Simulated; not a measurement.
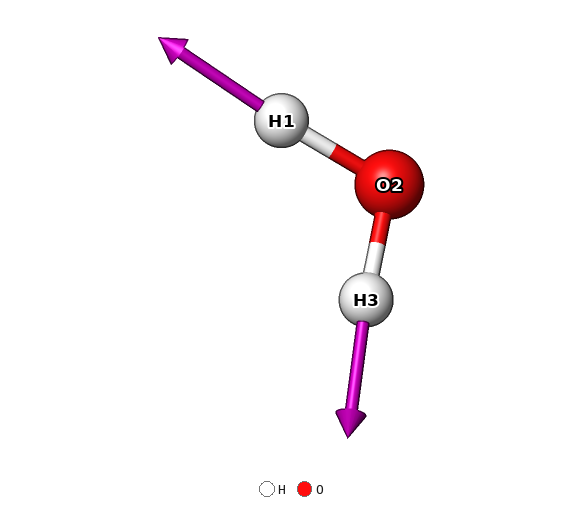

The arrows show one normal mode. Harmonic vibrations computed with RKS PBE0-D4/def2-TZVP at a stationary point of the same level.

Describe the motion.

Answer. Mostly in-phase stretching of 2 O–H bonds.

Estimate its harmonic wavenumber.

Answer. 3851 cm⁻¹; it is mode 2 of 3 counted from the lowest.

Time and hardware: the PBE0-D4/def2-TZVP vibrational analysis behind this (3 atoms in its input) took 0.7 s of wall time on 4 threads of Intel Xeon Platinum 8259CL. The host was shared, so the time is rough. The program was a development build.
